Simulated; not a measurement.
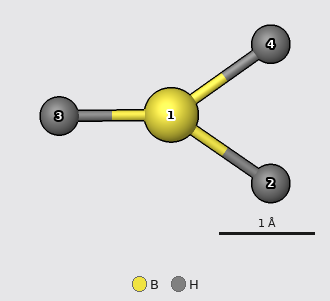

Fig. 1: The structure as given in the input (ball-and-stick view, seen on its broad side; atoms are numbered from 1 in the order of the input).

Single-point calculation of BH₃ (charge +1)

The run: single-point calculation of BH₃, charge +1, multiplicity 2. Method and program: PBE/def2-TZVPP, UKS.

The geometry was optimised with wB97X-V/def2-SVP.

The input:
```yaml
crystal:
  periodic: [false, false, false]
  atoms:
    - symbol: B
      position_ang: [-0.036302, -0.240385, 0.009520]
    - symbol: H
      position_ang: [0.779731, 0.687278, 0.373454]
    - symbol: H
      position_ang: [-0.293581, -1.399651, 0.084686]
    - symbol: H
      position_ang: [-0.394348, 0.892458, -0.487861]
basis:
  gaussian:
    orbitals: def2-TZVPP
total_charge: 1
magnetization:
  spin_polarized: true
  initial_magnetization: 1
hamiltonian:
  xc: pbe
```

Launched with:
```bash
dft run input.yaml --threads 1 --pin off --max-ram 3480MiB --events-out events.jsonl --progress --plain --runs-dir runs
```

The program's output:
```
Functional definition: PBE
  name "PBE"
  parameter kappa = 0.804
  parameter beta = 0.06672455060314922
  exchange = pbe_x(kappa = kappa, mu = beta*pi^2/3)
  correlation = pbe_c(beta = beta)
346 factors; their error is unknown
mean field evaluation 1: about -709.3355 eV, gradient 1.4e1 eV
mean field evaluation 2: about -710.0963 eV, gradient 9.6e0 eV
mean field evaluation 4: about -710.7552 eV, gradient 9.4e-2 eV
mean field evaluation 8: about -710.7421 eV, gradient 8.1e-4 eV
mean field -710.74204895 eV, -26.1192885406 hartree, gradient 4.3e-5 eV, S^2 0.753278; 0 other end points of the search recorded, 0 dependent functions left out
reference -710.74208041 eV, -26.1192896968 hartree; 4, 3 occupied and 69, 70 virtual orbitals, 346 factors
Total energy: -710.74208041 eV, -26.1192896968 hartree
```

Results in brief:

```tsv
quantity	value
outcome	converged
total energy	−26.119290 hartree
basis functions	73
⟨S²⟩	0.753
SCF solution under orbital rotations	stable
hardware	1 thread of Arm Neoverse V1, 24 GiB of memory available, shared host
wall time	0.77 s
peak memory	0.088 GiB
```
